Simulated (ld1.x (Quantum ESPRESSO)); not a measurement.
# Te: generating and testing a PAW potential

Do these settings give a usable potential? It is generated, then checked for transferability, scattering, ghosts and hardness.

Method: ld1.x (Quantum ESPRESSO) 7.5, PBE, scalar-relativistic.

## Step 1: Starting point

Typed settings, in words:

- element: tellurium (Te, Z = 52)
- type: PAW
- frozen core: [Kr]
- valence charge: 16
- reference configuration: 4d10 5s2 5p4
- partial waves: 5s (bound): rcut 1.60, rcutus 2.15 bohr; 5s channel at -0.7 Ry: rcut 1.60, rcutus 2.15 bohr; 5p (bound): rcut 1.60, rcutus 2.05 bohr; 5p channel at 2.5 Ry: rcut 1.60, rcutus 2.05 bohr; 4d (bound): rcut 1.60, rcutus 1.70 bohr; 4d channel at -2.75 Ry: rcut 1.60, rcutus 1.70 bohr
- local potential: all-electron potential smoothed inside 1.30 bohr (lloc = -1)
- core correction: Bessel-smoothed model core inside 0.85 bohr
- augmentation charge: BESSEL, radius 1.20 bohr

## Step 2: Generating the potential

Input file Te.in:

```
 &input
   title='Te', zed=52., rel=1, dft='PBE', iswitch=3,
   config='[Kr] 4d10 5s2 5p4',
   nld=3, rlderiv=2.35, eminld=-5.0, emaxld=5.0, deld=0.02
 /
 &inputp
   pseudotype=3, lpaw=.true., tm=.true., lloc=-1, rcloc=1.30,
   nlcc=.true., new_core_ps=.true., rcore=0.85,
   which_augfun='BESSEL', rmatch_augfun=1.20,
   file_pseudopw='Te.UPF', file_wfcaegen='ae.wfc', file_wfcncgen='nc.wfc', file_beta='beta', file_chi='chi', file_wfcusgen='us.wfc'
 /
6
5S  1  0   2.00   0.00  1.60  2.15  0.0
5S  1  0   0.00  -0.70  1.60  2.15  0.0
5P  2  1   4.00   0.00  1.60  2.05  0.0
5P  2  1   0.00   2.50  1.60  2.05  0.0
4D  3  2  10.00   0.00  1.60  1.70  0.0
4D  3  2   0.00  -2.75  1.60  1.70  0.0
 &test
   configts(1)='4d10 5s2 5p4'
 /
```

Started as:

```sh
$ ld1.x < Te.in > Te.out
```

What the program wrote to Te.out (without the banner and most projector matrices):

```text
     Program LD1 v.7.5
     --------------------------- All-electron run ----------------------------

     Te
     scalar relativistic calculation

     atomic number is 52.00
     dft =PBE   lsd =0 sic =0 latt =0  beta=0.20 tr2=1.0E-14
     Exchange-correlation= PBE
                           (   1   4   3   4   0   0   0)
     mesh =1245 r(mesh) =  99.36066 a.u. xmin = -7.00 dx = 0.01250
     1 Ry =  13.60569312 eV, c = 137.03599908

     n l     nl                  e(Ry)          e(Ha)          e(eV)
     1 0     1S 1( 2.00)     -2324.7109     -1162.3555    -31629.3034
     2 0     2S 1( 2.00)      -356.4935      -178.2468     -4850.3414
     2 1     2P 1( 6.00)      -320.0125      -160.0062     -4353.9918
     3 0     3S 1( 2.00)       -70.9437       -35.4718      -965.2379
     3 1     3P 1( 6.00)       -59.0864       -29.5432      -803.9118
     4 0     4S 1( 2.00)       -12.0823        -6.0411      -164.3877
     4 1     4P 1( 6.00)        -8.4089        -4.2045      -114.4091
     3 2     3D 1(10.00)       -41.1631       -20.5816      -560.0531
     4 2     4D 1(10.00)        -3.0615        -1.5307       -41.6533
     5 0     5S 1( 2.00)        -1.1104        -0.5552       -15.1083
     5 1     5P 1( 4.00)        -0.4375        -0.2188        -5.9531

     final scf error:  2.9E-15 reached in  25 iterations

     Etot =  -13588.969734 Ry,   -6794.484867 Ha, -184887.352059 eV

     Ekin =   14238.138353 Ry,    7119.069177 Ha,  193719.741078 eV
     Encl =  -32872.472217 Ry,  -16436.236108 Ha, -447252.769178 eV
     Eh   =    5396.402958 Ry,    2698.201479 Ha,   73421.802621 eV
     Exc  =    -351.038829 Ry,    -175.519414 Ha,   -4776.126579 eV

     normalization and overlap integrals

     s(1S/1S) =  1.000000  <r> =   0.0278  <r2> =    0.0010  r(max) =   0.0178
     s(2S/2S) =  1.000000  <r> =   0.1198  <r2> =    0.0169  r(max) =   0.1014
     s(2P/2P) =  1.000000  <r> =   0.1048  <r2> =    0.0134  r(max) =   0.0810
     s(3S/3S) =  1.000000  <r> =   0.3221  <r2> =    0.1186  r(max) =   0.2934
     s(3P/3P) =  1.000000  <r> =   0.3202  <r2> =    0.1189  r(max) =   0.2861
     s(4S/4S) =  1.000000  <r> =   0.7646  <r2> =    0.6608  r(max) =   0.7038
     s(4P/4P) =  1.000000  <r> =   0.8211  <r2> =    0.7688  r(max) =   0.7399
     s(3D/3D) =  1.000000  <r> =   0.2968  <r2> =    0.1043  r(max) =   0.2372
     s(4D/4D) =  1.000000  <r> =   0.9718  <r2> =    1.1108  r(max) =   0.8076
     s(5S/5S) =  1.000000  <r> =   2.0856  <r2> =    4.9430  r(max) =   1.7972
     s(5P/5P) =  1.000000  <r> =   2.6718  <r2> =    8.2888  r(max) =   2.1679

     ------------------------ End of All-electron run ------------------------

     --------------------- Generating PAW atomic setup --------------------

      Generating local potential from pseudized AE potential:
      Matching radius rcloc =   1.3000

      Local pseudo, rcloc= 1.315 Estimated cut-off energy=    14.48 Ry

      Computing core charge for nlcc:

       r > 0.86 : true rho core
      Core charge pseudized with two Bessel functions
      Integrated core pseudo-charge :  12.17
      Wfc-us  5S rcutus= 2.168  Estimated cut-off energy=    10.18 Ry
      Wfc-us  5S rcutus= 2.168  Estimated cut-off energy=    11.03 Ry
      Wfc-us  5P rcutus= 2.062  Estimated cut-off energy=    17.39 Ry
      Wfc-us  5P rcutus= 2.062  Estimated cut-off energy=    23.73 Ry
      Wfc-us  4D rcutus= 1.688  Estimated cut-off energy=    42.74 Ry
      Wfc-us  4D rcutus= 1.688  Estimated cut-off energy=    48.04 Ry

     Required augmentation: BESSEL   radius:    1.200000
     Suggested rho cutoff for augmentation:  68.41 Ry

     Estimated PAW energy = -511.981230 Ryd

     The PAW screened D coefficients
     5.37075     3.71554     0.00000     0.00000     0.00000     0.00000
     3.71554     2.57167     0.00000     0.00000     0.00000     0.00000
     0.00000     0.00000     0.88164     1.16277     0.00000     0.00000
     0.00000     0.00000     1.16277     1.57543     0.00000     0.00000
     0.00000     0.00000     0.00000     0.00000    -2.51230    -1.28842
     0.00000     0.00000     0.00000     0.00000    -1.28842    -0.66172

     The PAW descreened D coefficients (US)
    -2.95880    -2.01271     0.00000     0.00000     0.00000     0.00000
    -2.01271    -1.36921     0.00000     0.00000     0.00000     0.00000
     0.00000     0.00000    -0.36081    -0.56439     0.00000     0.00000
     0.00000     0.00000    -0.56439    -0.80516     0.00000     0.00000
     0.00000     0.00000     0.00000     0.00000     9.11210     4.85127
     0.00000     0.00000     0.00000     0.00000     4.85127     2.58203

     ------------------- End of pseudopotential generation -------------------

     [... the all-electron block is printed once more ...]


     Computing logarithmic derivative in   2.35144
     Computing logarithmic derivative in   2.35144
     Computing the partial wave expansion
     R is outside the sphere for l=    0 j= 0.00
     R is outside the sphere for l=    0 j= 0.00
     R is outside the sphere for l=    1 j= 0.00
     R is outside the sphere for l=    1 j= 0.00
     R is outside the sphere for l=    2 j= 0.00
     R is outside the sphere for l=    2 j= 0.00

     ---------------------- Testing the pseudopotential ----------------------

     Te
     scalar relativistic calculation

     atomic number is 52.00   valence charge is 16.00
     dft = SLA  PW   PBX  PBC   lsd =0 sic =0 latt =0  beta=0.20 tr2=1.0E-14
     mesh =1245 r(mesh) =  99.36066 xmin = -7.00 dx = 0.01250

     n l     nl             e AE (Ry)        e PS (Ry)    De AE-PS (Ry)
     3 2     4D   1(10.00)       -3.06146       -3.06146        0.00000
     1 0     5S   1( 2.00)       -1.11044       -1.11044        0.00000
     2 1     5P   1( 4.00)       -0.43754       -0.43755        0.00000

     eps = 4.1E-15  iter =  3

     Etot =  -13588.969734 Ry,   -6794.484867 Ha, -184887.352059 eV
     Etotps =  -511.981249 Ry,    -255.990624 Ha,   -6965.859758 eV

     Ekin =     335.540529 Ry,     167.770265 Ha,    4565.261471 eV
     Encl =    -658.718009 Ry,    -329.359005 Ha,   -8962.315091 eV
     Ehrt =     162.235055 Ry,      81.117527 Ha,    2207.320367 eV
     Ecxc =    -351.038823 Ry,    -175.519412 Ha,   -4776.126506 eV
     (Ecc =     -27.577059 Ry,     -13.788529 Ha,    -375.205002 eV)

     ---------------------- End of pseudopotential test ----------------------
```

Wall time 2.1 s (1 thread of Neoverse-V1, shared host). (Generation and the later configuration tests together.)

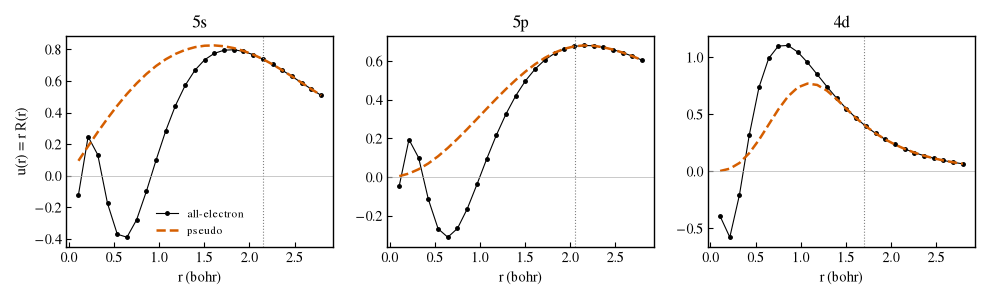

All-electron and pseudo partial waves (5s, 5p, 4d), with the matching radii dotted. The curves join 26 sampled radii, too few to resolve the innermost nodes.

## Step 3: Configuration tests

Input file Te.test.in:

```
 &input
   title='Te', zed=52., rel=1, dft='PBE', iswitch=2,
   config='[Kr] 4d10 5s2 5p4'
 /
 &test
   file_pseudo='Te.UPF', nconf=8,
   configts(1)='4d10 5s2 5p4',
   configts(2)='4d10 5s2 5p3',
   configts(3)='4d10 5s2 5p2',
   configts(4)='4d10 5s2 5p1',
   configts(5)='4d10 5s2 5p3.5',
   configts(6)='4d10 5s2 5p0',
   configts(7)='4d10 5s1 5p5',
   configts(8)='4d10 5s2 5p4.3'
 /
```

Started as:

```sh
$ ld1.x < Te.test.in > Te.test.out
```

Te.test.out, the pseudopotential blocks:

```text
     ---------------------- Testing the pseudopotential ----------------------

     Te
     scalar relativistic calculation

     atomic number is 52.00   valence charge is 16.00
     dft =SLA  PW   PBX  PBC   lsd =0 sic =0 latt =0  beta=0.20 tr2=1.0E-14
     mesh =1245 r(mesh) =  99.36066 xmin = -7.00 dx = 0.01250

     n l     nl             e AE (Ry)        e PS (Ry)    De AE-PS (Ry)
     3 2     4D   1(10.00)       -3.06146       -3.06146        0.00000
     1 0     5S   1( 2.00)       -1.11044       -1.11044        0.00000
     2 1     5P   1( 4.00)       -0.43754       -0.43755        0.00000

     eps = 4.1E-15  iter =  3

     Etot =  -13588.969734 Ry,   -6794.484867 Ha, -184887.352059 eV
     Etotps =  -511.981249 Ry,    -255.990624 Ha,   -6965.859758 eV

     Ekin =     335.540529 Ry,     167.770265 Ha,    4565.261471 eV
     Encl =    -658.718009 Ry,    -329.359005 Ha,   -8962.315091 eV
     Ehrt =     162.235055 Ry,      81.117527 Ha,    2207.320367 eV
     Ecxc =    -351.038823 Ry,    -175.519412 Ha,   -4776.126506 eV
     (Ecc =     -27.577059 Ry,     -13.788529 Ha,    -375.205002 eV)

     ---------------------- End of pseudopotential test ----------------------

     ---------------------- Testing the pseudopotential ----------------------

     Te
     [...]
     n l     nl             e AE (Ry)        e PS (Ry)    De AE-PS (Ry)
     3 2     4D   1(10.00)       -3.72467       -3.72517        0.00049
     1 0     5S   1( 2.00)       -1.72300       -1.72293       -0.00007
     2 1     5P   1( 3.00)       -1.00564       -1.00563       -0.00001

     eps = 6.7E-15  iter = 15

     Etot =  -13588.254684 Ry,   -6794.127342 Ha, -184877.623306 eV
     Etotps =  -511.266022 Ry,    -255.633011 Ha,   -6956.128595 eV
     dEtot_ae =       0.715050 Ry
     dEtot_ps =       0.715227 Ry,   Delta E=      -0.000177 Ry

     [...]
     ---------------------- End of pseudopotential test ----------------------

     ---------------------- Testing the pseudopotential ----------------------

     Te
     [...]
     n l     nl             e AE (Ry)        e PS (Ry)    De AE-PS (Ry)
     3 2     4D   1(10.00)       -4.48250       -4.48422        0.00173
     1 0     5S   1( 2.00)       -2.40445       -2.40431       -0.00014
     2 1     5P   1( 2.00)       -1.63930       -1.63932        0.00002

     eps = 1.7E-16  iter = 11

     Etot =  -13586.937253 Ry,   -6793.468626 Ha, -184859.698745 eV
     Etotps =  -509.948248 Ry,    -254.974124 Ha,   -6938.199371 eV
     dEtot_ae =       2.032481 Ry
     dEtot_ps =       2.033001 Ry,   Delta E=      -0.000520 Ry

     [...]
     ---------------------- End of pseudopotential test ----------------------

     ---------------------- Testing the pseudopotential ----------------------

     Te
     [...]
     n l     nl             e AE (Ry)        e PS (Ry)    De AE-PS (Ry)
     3 2     4D   1(10.00)       -5.31680       -5.32073        0.00394
     1 0     5S   1( 2.00)       -3.13782       -3.13769       -0.00013
     2 1     5P   1( 1.00)       -2.32305       -2.32323        0.00019

     eps = 3.5E-16  iter = 10

     Etot =  -13584.960316 Ry,   -6792.480158 Ha, -184832.801151 eV
     Etotps =  -507.970688 Ry,    -253.985344 Ha,   -6911.293300 eV
     dEtot_ae =       4.009418 Ry
     dEtot_ps =       4.010561 Ry,   Delta E=      -0.001143 Ry

     [...]
     ---------------------- End of pseudopotential test ----------------------

     ---------------------- Testing the pseudopotential ----------------------

     Te
     [...]
     n l     nl             e AE (Ry)        e PS (Ry)    De AE-PS (Ry)
     3 2     4D   1(10.00)       -3.37963       -3.37980        0.00017
     1 0     5S   1( 2.00)       -1.40661       -1.40658       -0.00003
     2 1     5P   1( 3.50)       -0.71205       -0.71205       -0.00001

     eps = 9.6E-15  iter = 13

     Etot =  -13588.683276 Ry,   -6794.341638 Ha, -184883.454598 eV
     Etotps =  -511.694719 Ry,    -255.847360 Ha,   -6961.961324 eV
     dEtot_ae =       0.286458 Ry
     dEtot_ps =       0.286530 Ry,   Delta E=      -0.000072 Ry

     [...]
     ---------------------- End of pseudopotential test ----------------------

     ---------------------- Testing the pseudopotential ----------------------

     Te
     [...]
     n l     nl             e AE (Ry)        e PS (Ry)    De AE-PS (Ry)
     3 2     4D   1(10.00)       -6.21646       -6.22387        0.00741  !
     1 0     5S   1( 2.00)       -3.91293       -3.91296        0.00003
     2 1     5P   1( 0.00)       -3.04765       -3.04816        0.00051

     eps = 1.7E-16  iter = 10

     Etot =  -13582.278844 Ry,   -6791.139422 Ha, -184796.317860 eV
     Etotps =  -505.288162 Ry,    -252.644081 Ha,   -6874.795673 eV
     dEtot_ae =       6.690890 Ry
     dEtot_ps =       6.693087 Ry,   Delta E=      -0.002197 Ry

     [...]
     ---------------------- End of pseudopotential test ----------------------

     ---------------------- Testing the pseudopotential ----------------------

     Te
     [...]
     n l     nl             e AE (Ry)        e PS (Ry)    De AE-PS (Ry)
     3 2     4D   1(10.00)       -3.16026       -3.16306        0.00279
     1 0     5S   1( 1.00)       -1.16552       -1.16479       -0.00074
     2 1     5P   1( 5.00)       -0.47804       -0.47798       -0.00006

     eps = 5.5E-15  iter = 14

     Etot =  -13588.289507 Ry,   -6794.144754 Ha, -184878.097105 eV
     Etotps =  -511.301262 Ry,    -255.650631 Ha,   -6956.608066 eV
     dEtot_ae =       0.680227 Ry
     dEtot_ps =       0.679987 Ry,   Delta E=       0.000240 Ry

     [...]
     ---------------------- End of pseudopotential test ----------------------

     ---------------------- Testing the pseudopotential ----------------------

     Te
     [...]
     n l     nl             e AE (Ry)        e PS (Ry)    De AE-PS (Ry)
     3 2     4D   1(10.00)       -2.88558       -2.88555       -0.00003
     1 0     5S   1( 2.00)       -0.94445       -0.94446        0.00002
     2 1     5P   1( 4.30)       -0.28375       -0.28376        0.00001

     eps = 1.6E-15  iter = 16

     Etot =  -13589.077671 Ry,   -6794.538835 Ha, -184888.820609 eV
     Etotps =  -512.089217 Ry,    -256.044608 Ha,   -6967.328732 eV
     dEtot_ae =      -0.107936 Ry
     dEtot_ps =      -0.107968 Ry,   Delta E=       0.000031 Ry

     [...]
     ---------------------- End of pseudopotential test ----------------------
```

Energies count from the reference configuration 4d10 5s2 5p4; the error is all-electron less pseudo.

```csv
valence configuration,charge,ΔE all-electron (eV),error AE − PS (meV)
4d10 5s2 5p3,+1,9.729,-2.4
4d10 5s2 5p2,+2,27.653,-7.1
4d10 5s2 5p1,+3,54.551,-16
4d10 5s2 5p3.5,+0.5,3.897,-1.0
4d10 5s2 5p0,+4,91.034,-30
4d10 5s1 5p5,0,9.255,+3.3
4d10 5s2 5p4.3,-0.3,-1.469,+0.4
```

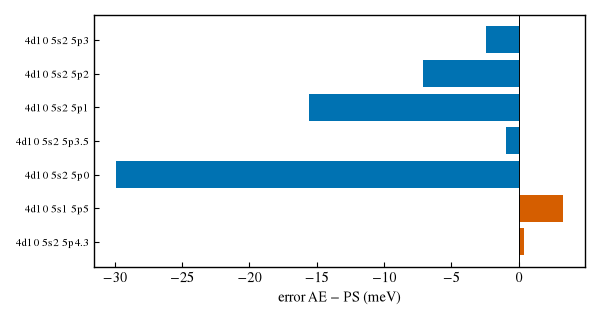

Error of the potential in each test configuration.

## Step 4: Does it scatter like the atom?

Taken from the files of the generation run. The phase is arctan(r·u′/u) with u = r·R, unwrapped, with energies in Ry. A pole is an energy at which the radial function vanishes at the test radius. The pseudo phase is shifted by a multiple of π to meet the all-electron one at the reference energy. Levels narrower than the energy grid can be missing from the poles. The last column is the largest difference on the grid between −1 and +1 Ry.

```tsv
channel	radius (bohr)	reference (Ry)	poles AE	poles PS	window around the reference with phases within 0.05 rad (Ry)	largest difference near zero (rad)
s	2.35	-1.11	0.59	0.59	below 4.2	0.000
p	2.35	-0.44	2.11	2.11, 2.27	below 2.3	0.000
d	2.35	-3.06	-2.99, 4.76	-2.99, 4.73	the whole range	0.007
```

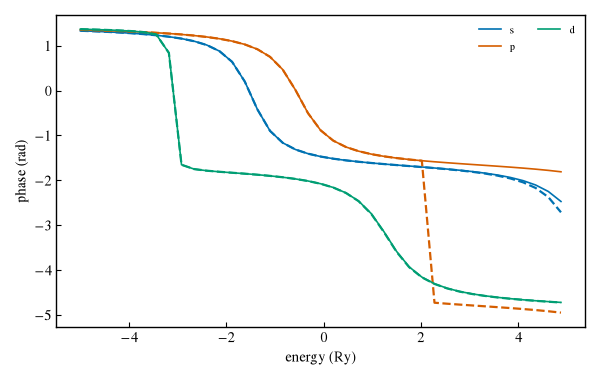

Phases by channel: all-electron solid, pseudo dashed.

## Step 5: Cutoff and ghost test in a Bessel basis

A separate test, outside the generator: the pseudo-atom's Hamiltonian at the reference potential is diagonalised in spherical Bessel functions j_l(qr) that vanish at 20 bohr, with q² up to the cutoff.

All-electron valence levels (Ry): 5s -1.1104, 5p -0.4375, 4d -3.0615. The lowest levels of each channel (Ry) by cutoff; the last column sums, over occupied levels, occupation times the distance from the level at 400 Ry. A positive value at high cutoff is not a bound level.

```tsv
cutoff (Ry)	s #1	s #2	p #1	d #1	f #1	Σ f·Δε (mRy)
8	-1.1104	-0.0370	-0.4373	-0.7830	0.1128	22785.7
12	-1.1122	-0.7735	-0.4374	-1.8245	0.1128	12374.3
21	-11.8606	-1.1104	-0.4375	-2.8719	0.1128	1896.3
30	-15.5601	-1.1104	-0.4375	-3.0385	0.1128	229.3
40	-16.9772	-1.1105	-0.4376	-3.0604	0.1128	10.3
45	-17.1524	-1.1105	-0.4376	-3.0605	0.1128	9.7
50	-17.3061	-1.1105	-0.4376	-3.0608	0.1128	7.2
70	-17.4378	-1.1105	-0.4376	-3.0614	0.1128	1.0
90	-17.4486	-1.1105	-0.4376	-3.0614	0.1128	0.4
400	-17.4500	-1.1105	-0.4376	-3.0615	0.1128	0.0
```

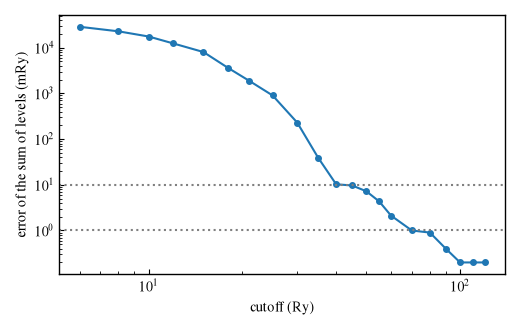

Occupation-weighted error of the valence levels against the cutoff; the dotted lines mark 10 and 1 mRy.

The sum stays within 10 mRy from 45 Ry and within 1 mRy from 70 Ry. The sum leaves out empty levels, which can need more. Ghost test: ghost state, bound below the all-electron valence or empty levels of the same l: s at -237.4 eV.

## Step 6: What came out

```
                                                quantity                      value
               cutoffs for 10 and 1 mRy, occupied levels            45 Ry and 70 Ry
                                            bound ghosts            s at -237.42 eV
                            largest test error (AE − PS)  -30 meV, for 4d10 5s2 5p0
largest phase difference near zero energy, channels read                  0.007 rad
         lowest eigenvalue of the overlap (Bessel basis)                  0.157 (s)
```

A bound ghost (s) makes it unfit for use: electrons can fall into a state that the atom doesn't have. The worst unpolarised test, 4d10 5s2 5p0, is off by 30 meV on 91.0 eV; by total energies transferability rates as fair. That test lies far up in energy; among those under 40 eV, nearer to bonding, the largest error is 7.1 meV. By its cutoff, 45 Ry for the looser tolerance, it is of middling hardness. The slowest occupied level is 4d: taken alone it needs 45 Ry to come within 1 mRy, against 15 Ry for 5s. Near zero energy the phases of the channels with partial waves agree within 0.007 rad. All of this concerns the isolated atom, not yet a solid.
